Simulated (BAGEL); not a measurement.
**C2H2BF (SMILES C#CBF): B3LYP/6-311+G(d,p) (density fitting with qzvpp-jkfit)**

What is the energy change on altering one bond length of C2H2BF at B3LYP/6-311+G** (density fitting with qzvpp-jkfit)? 

Program for the calculation: BAGEL 1.2.2.

21 further runs of the same task are left out: 21 set aside as unsound or not needed.

**1. The structure to begin with**

The species is C2H2BF (6 atoms), meant as a singlet with charge 0. As SMILES, `C#CBF`. The shape is that of a PBE0-D4/def2-TZVP optimisation.

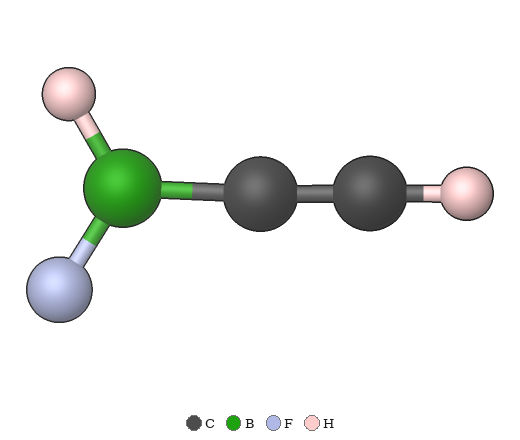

The structure, seen from a chosen angle (carbon dark grey, boron green, fluorine light blue, hydrogen pink).

**2. A single-point energy at B3LYP/6-311+G(d,p) (density fitting with qzvpp-jkfit)**

calc.json

```json
{ "bagel" : [

{
  "title" : "molecule",
  "basis" : "6-311+gss.json",
  "df_basis" : "qzvpp-jkfit",
  "angstrom" : "true",
  "geometry" : [
    { "atom" : "C", "xyz" : [      -0.021100,       0.988400,      -1.258500 ] },
    { "atom" : "C", "xyz" : [       0.000900,       0.222400,      -0.327200 ] },
    { "atom" : "B", "xyz" : [       0.026000,      -0.684600,       0.891800 ] },
    { "atom" : "F", "xyz" : [       0.064900,      -1.994400,       0.729000 ] },
    { "atom" : "H", "xyz" : [      -0.040400,       1.658500,      -2.087600 ] },
    { "atom" : "H", "xyz" : [       0.011700,      -0.254300,       2.006400 ] }
  ]
},

{ "title" : "ks", "xc_func" : "b3lyp" },

{ "title" : "print", "file" : "orbitals.molden", "orbitals" : "true" }

]}
```

The basis set 6-311+G** is read from a file made from the Basis Set Exchange's data (not shown).

Command:

```bash
BAGEL_NUM_THREADS=1 BAGEL calc.json > calc.out
```

Standard output:

```text
* using 1 threads per process

  ===============================================================
  ===============================================================

  *** Geometry ***

  { "atom" : "C", "xyz" : [     -0.039873,      1.867805,     -2.378220 ] },
  { "atom" : "C", "xyz" : [      0.001701,      0.420275,     -0.618318 ] },
  { "atom" : "B", "xyz" : [      0.049133,     -1.293707,      1.685258 ] },
  { "atom" : "F", "xyz" : [      0.122643,     -3.768870,      1.377610 ] },
  { "atom" : "H", "xyz" : [     -0.076345,      3.134111,     -3.944992 ] },
  { "atom" : "H", "xyz" : [      0.022110,     -0.480557,      3.791546 ] },

  Number of auxiliary basis functions:      338

  Since a DF basis is specified, we compute 2- and 3-index integrals:
    o Being stored without compression. Storage requirement is 0.027 GB

  Number of basis functions:      100
  Number of electrons      :       28

    * METHOD: MOLECULE                             0.19

  *** Kohn-Sham DFT ***

    * Removing 9315 points whose weight is below 1.00e-10
    * Grid points: 80121

  === Nuclear Repulsion ===
    82.5902523211

       - DIIS with orbital gradients will be used.

  === KS iteration (b3lyp / 6-311+gss.json) ===
      0       -165.68857452          0.21757763           0.53
      1       -150.43343316          0.16522791           0.50
      2       -153.89963049          0.23143087           0.46
      3       -190.34662609          0.13280198           0.36
      4       -195.18093042          0.10118665           0.36
      5       -201.56740928          0.04308999           0.37
      6       -201.43724479          0.04984691           0.39
      7       -202.13869069          0.00848103           0.38
      8       -202.15835348          0.00124610           0.38
      9       -202.15868071          0.00045924           0.41
     10       -202.15873775          0.00004582           0.46
     11       -202.15873831          0.00001421           0.40
     12       -202.15873834          0.00000950           0.45
     13       -202.15873836          0.00000411           0.46
     14       -202.15873837          0.00000046           0.40
     15       -202.15873837          0.00000018           0.41
     16       -202.15873837          0.00000006           0.36
     17       -202.15873837          0.00000001           0.37
     18       -202.15873837          0.00000000           0.36
    * SCF iteration converged.

    * Permanent dipole moment:
           (    0.017711,    -0.601851,     0.278632) a.u.

    * METHOD: KS                                   8.51

    * METHOD: PRINT                                0.02

  ===============================================================
```

Wall time 9 s (1 thread of Intel Xeon Platinum 8488C (Sapphire Rapids), shared host); peak memory 0.37 GiB.

**3. The distorted shape, same level**

calc.json

```json
{ "bagel": [

{
  "title": "molecule",
  "basis": "6-311+gss.json",
  "df_basis": "qzvpp-jkfit",
  "angstrom": "true",
  "geometry": [
    { "atom": "C", "xyz": [      -0.026934,       1.184851,      -1.234082 ] },
    { "atom": "C", "xyz": [      -0.004934,       0.418851,      -0.302782 ] },
    { "atom": "B", "xyz": [       0.020166,      -0.488149,       0.916218 ] },
    { "atom": "F", "xyz": [       0.064900,      -1.994400,       0.729000 ] },
    { "atom": "H", "xyz": [      -0.046234,       1.854951,      -2.063182 ] },
    { "atom": "H", "xyz": [       0.005866,      -0.057849,       2.030818 ] }
  ]
},

{
  "title": "ks",
  "xc_func": "b3lyp"
},

{
  "title": "print",
  "file": "orbitals.molden",
  "orbitals": "true"
}

]}
```

The basis set 6-311+G** is read from a file made from the Basis Set Exchange's data (not shown).

Command:

```bash
BAGEL_NUM_THREADS=1 BAGEL calc.json > calc.out
```

Standard output:

```text
* using 1 threads per process

  ===============================================================
  ===============================================================

  *** Geometry ***

  { "atom" : "C", "xyz" : [     -0.050898,      2.239044,     -2.332077 ] },
  { "atom" : "C", "xyz" : [     -0.009324,      0.791514,     -0.572175 ] },
  { "atom" : "B", "xyz" : [      0.038108,     -0.922468,      1.731401 ] },
  { "atom" : "F", "xyz" : [      0.122643,     -3.768870,      1.377610 ] },
  { "atom" : "H", "xyz" : [     -0.087370,      3.505349,     -3.898849 ] },
  { "atom" : "H", "xyz" : [      0.011085,     -0.109319,      3.837690 ] },

  Number of auxiliary basis functions:      338

  Since a DF basis is specified, we compute 2- and 3-index integrals:
    o Being stored without compression. Storage requirement is 0.027 GB

  Number of basis functions:      100
  Number of electrons      :       28

    * METHOD: MOLECULE                             0.15

  *** Kohn-Sham DFT ***

    * Removing 9077 points whose weight is below 1.00e-10
    * Grid points: 80359

  === Nuclear Repulsion ===
    78.9679428230

       - DIIS with orbital gradients will be used.

  === KS iteration (b3lyp / 6-311+gss.json) ===
      0       -166.66023876          0.21100600           0.39
      1       -152.94420818          0.15836283           0.36
      2       -154.96399803          0.22086677           0.36
      3       -189.73572916          0.13514404           0.40
      4       -195.93068158          0.09812217           0.38
      5       -201.44348847          0.04607678           0.46
      6       -201.50300507          0.04738375           0.43
      7       -202.09674168          0.01270437           0.47
      8       -202.14030774          0.00142216           0.46
      9       -202.14081190          0.00081330           0.45
     10       -202.14097822          0.00024104           0.44
     11       -202.14099315          0.00004195           0.40
     12       -202.14099365          0.00001417           0.44
     13       -202.14099370          0.00000213           0.44
     14       -202.14099371          0.00000046           0.35
     15       -202.14099371          0.00000022           0.36
     16       -202.14099371          0.00000007           0.35
     17       -202.14099371          0.00000004           0.35
     18       -202.14099371          0.00000002           0.43
     19       -202.14099371          0.00000001           0.42
    * SCF iteration converged.

    * Permanent dipole moment:
           (    0.030982,    -1.052529,     0.326428) a.u.

    * METHOD: KS                                   8.69

    * METHOD: PRINT                                0.03

  ===============================================================
```

Run time: 9.3 s. Hardware: 1 thread of Intel Xeon Platinum 8488C (Sapphire Rapids), shared host; peak memory 0.37 GiB.

**4. What came out**

Level: B3LYP/6-311+G** (density fitting with qzvpp-jkfit).

| quantity | value |
| --- | --- |
| first shape: total energy | -202.15874 Eh |
| first shape: dipole moment | 1.69 D |
| first shape: HOMO energy | -8.43 eV |
| first shape: LUMO energy | -2.18 eV |
| first shape: HOMO–LUMO gap | 6.24 eV |
| distorted shape: total energy | -202.14099 Eh |
| distorted shape: dipole moment | 2.80 D |
| distorted shape: HOMO energy | -8.71 eV |
| distorted shape: LUMO energy | -2.73 eV |
| distorted shape: HOMO–LUMO gap | 5.98 eV |
| energy change with the B3–F4 bond stretched from 1.320 to 1.519 Å | 0.483 eV |

With the B3–F4 bond stretched from 1.320 to 1.519 Å the energy rises by 0.48 eV (11.1 kcal/mol). The first shape isn't relaxed at this level, so the change isn't measured from a minimum.
